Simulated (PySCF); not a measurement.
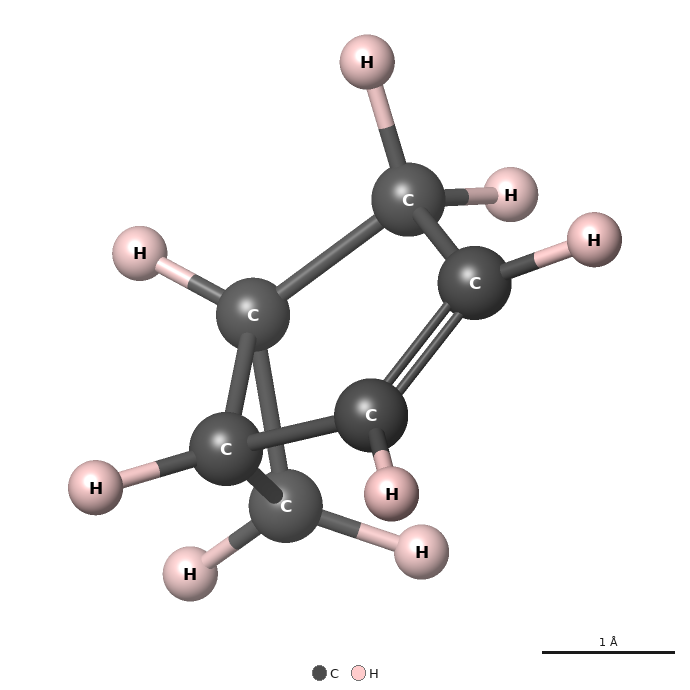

Rendered structure (ball-and-stick style).

The computed structure is the end point of a PBE0-D3(BJ)/def2-SVP optimisation. No frequency run is at hand to confirm it as a minimum.

**Count the atoms of each element.**

C6H8, 14 atoms: 6 carbon and 8 hydrogen.

**What is the point group of this geometry?**

C1.

**Describe its rings.**

Independent rings (smallest set): 1 of 3 members, 1 of 5 members.

**Give a SMILES string for it.**

C1=C[C@@H]2C[C@@H]2C1

**Count the bonded pairs by element.**

8 C–H, 7 C–C.

The PBE0-D3(BJ)/def2-SVP geometry optimisation behind this (14 atoms in its input) took 57 s of wall time on one thread of Intel Xeon Platinum 8488C, with a peak memory of 0.5 GiB. The host was shared with other jobs.
